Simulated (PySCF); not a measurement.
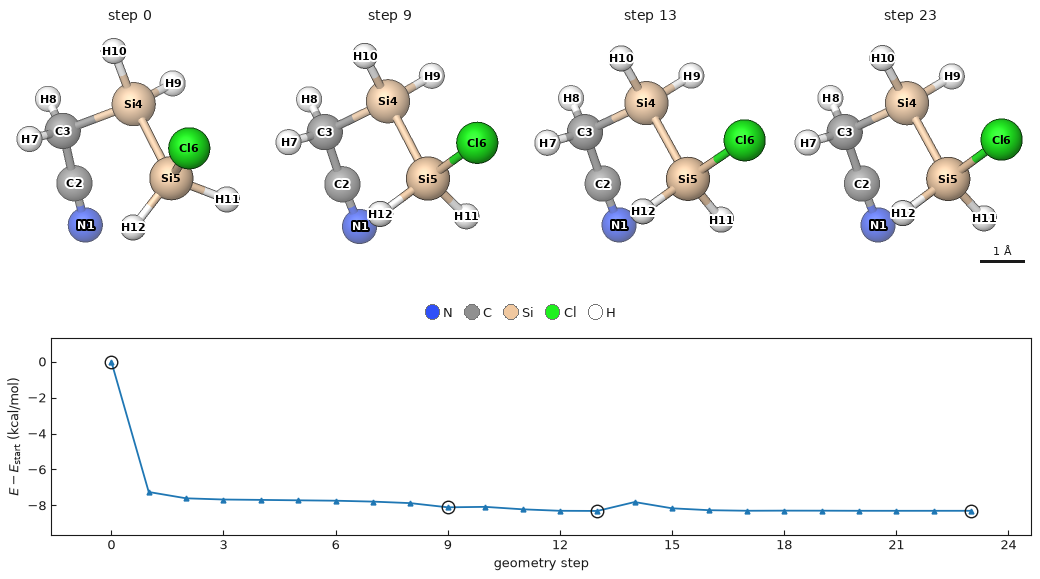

Frames of a relaxation of C2H6ClNSi2, marked on the history of the run. The picture is a ball-and-stick view, seen from a free direction.

The start comes from GFN2-xTB. Its atoms were then displaced at random by about 0.01 Å.

Computed with PySCF, PBE0-D3(BJ)/def2-SVP geometry optimisation, gas phase. 

What happens along the run?

Answer. Over 23 geometry steps the energy falls by 8.30 kcal/mol. The atom that moves furthest after the best rigid fit is Cl6 (0.86 Å). By element the largest moves are Cl 0.86 Å, H 0.73 Å, N 0.33 Å, C 0.22 Å, Si 0.17 Å. Among the contacts that change: Si5–Cl6 2.021 → 2.079 Å, C3–Si4 1.973 → 1.917 Å, Si4–Si5 2.291 → 2.344 Å, Si5–H12 1.447 → 1.492 Å. Bond angles that change, for instance: Si5–Si4–H10 118.6° → 110.4°, C3–Si4–H10 102.5° → 107.7°, Si5–Si4–H9 114.5° → 109.9°. Among other motions, groups turn about Si4–Si5 by about 40°. From step 0 to 9: Cl6 moves most (0.72 Å), energy −8.11 kcal/mol. From step 9 to 13: H12 moves most (0.23 Å), energy −0.20 kcal/mol. From step 13 to 23: Cl6 moves most (0.09 Å), energy +0.01 kcal/mol.

```tsv
step	E − E(0), kcal/mol
0	0.00
1	-7.25
2	-7.60
3	-7.67
4	-7.69
5	-7.72
6	-7.74
7	-7.79
8	-7.87
9	-8.11
10	-8.08
11	-8.22
12	-8.30
13	-8.31
14	-7.81
15	-8.16
16	-8.27
17	-8.30
18	-8.29
19	-8.29
20	-8.30
21	-8.30
22	-8.30
23	-8.30
```

Run time: the PBE0-D3(BJ)/def2-SVP geometry optimisation behind this (12 atoms in its input) took 3 min of wall time on one thread of Arm Neoverse V1, with a peak memory of 0.52 GiB. The host was shared with other jobs, which can slow a run.
